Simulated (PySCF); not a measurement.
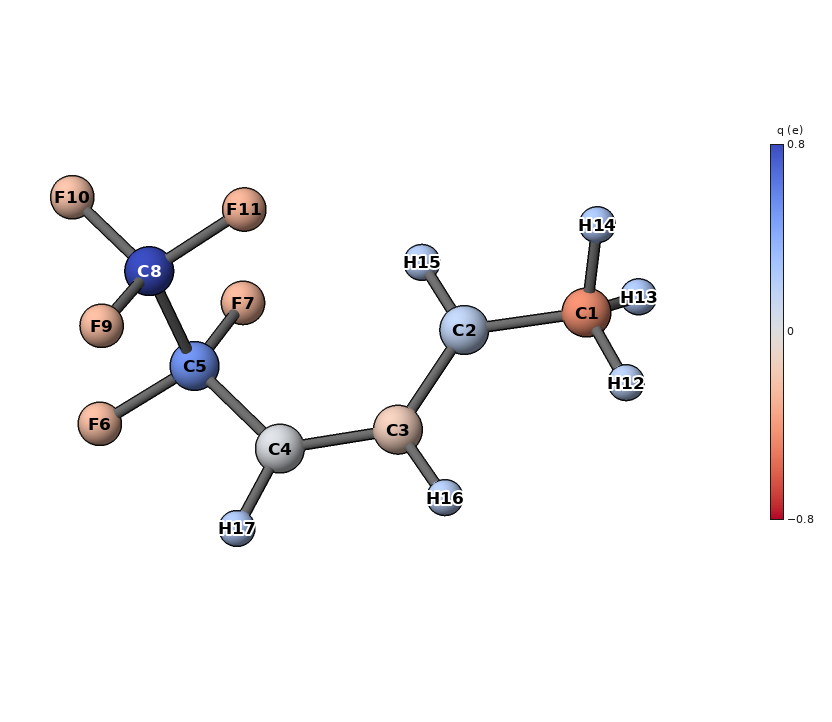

Atoms are coloured by their IAO charges. The species has charge +1 and is a spin singlet. The geometry was computed by an optimisation with GFN2-xTB. No frequency run is at hand to confirm it as a minimum. Level of theory: PBE0/pcSseg-1, gas phase (PySCF 2.14.0).

Which atom carries the highest charge (most positive or least negative)?

C8 (0.80 e).

And the lowest?

C1 (−0.44 e).

List the IAO charges.

```csv
atom,value (e)
C1,−0.44
C2,0.16
C3,−0.14
C4,0.02
C5,0.52
F6,−0.24
F7,−0.26
C8,0.80
F9,−0.25
F10,−0.22
F11,−0.28
H12,0.19
H13,0.24
H14,0.24
H15,0.22
H16,0.20
H17,0.24
```

The PBE0/pcSseg-1 NMR shielding run behind this (17 atoms in its input) needed 42 s (wall time) on one thread (processor not recorded).
